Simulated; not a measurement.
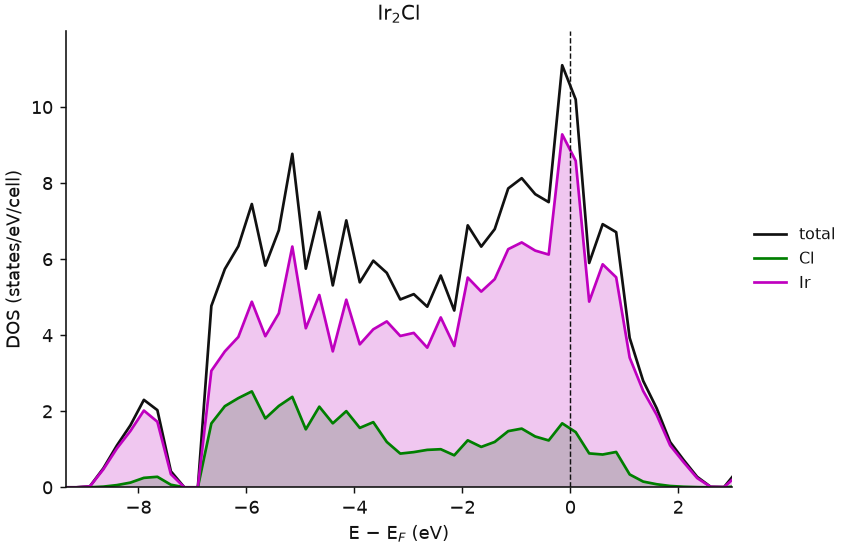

Density of states of Ir2Cl, space group P1, 6 atoms in the cell, a cell with substituted atoms. Computed with an electronic-structure code: DFT with a composed functional (PBE-form (κ = 1.126, μ = 0.2197) exchange, PBEsol correlation), PAW plane waves, no spin polarisation, 4×4×4 k mesh, 420 eV cutoff, cold smearing of 0.072 eV. Energies are counted from the Fermi level. The partial curves are projected on Löwdin-orthogonalised atomic shells.

It is a metal. The density of states at the Fermi level is about 11 per eV and cell (mean within 0.25 eV), or 1.8 per atom. By projected weight, the states within 0.3 eV of the Fermi level are Ir (85 %) and Cl (15 %). The tallest peak in the window is at −0.2 eV; by projected weight it is Ir (85 %) and Cl (15 %).

The structure was built from a prototype or by substitution, so it need not be a known phase. The atoms aren't at rest in this cell (largest force 6.1 eV/Å), so the relaxed material can differ. The cell is at 22 GPa in this functional. Spin-orbit coupling is left out, which matters for Ir. The run has no spin polarisation, and a density of states this high at the Fermi level may favour a magnetic state.

The run behind this (6 atoms in its input) needed 93 s on one thread (processor not recorded). The program was a development build.
